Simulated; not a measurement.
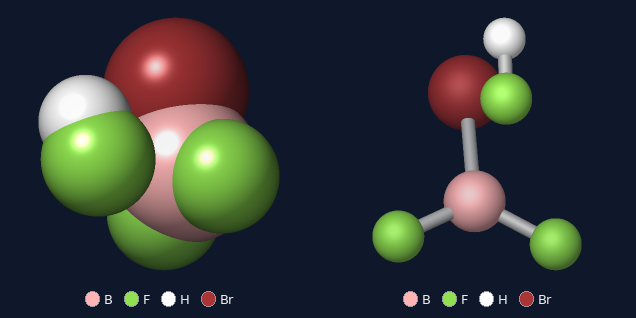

(Drawn from a calculation with the program.)

Two views of one molecule.

Describe the molecule.

It has 6 atoms: 1 boron, 1 bromine, 3 fluorine and 1 hydrogen (BBrF3H). Judged by distances it falls into 2 fragments: BBrF2, HF. The point group is Cs. Coordination: 1 B trigonal planar.

Run time: the PBE0-D4/def2-TZVP run behind this (6 atoms in its input) needed 31 s (wall time) on 4 threads of Arm Neoverse V2. The host was shared with other jobs. The program was a development build.
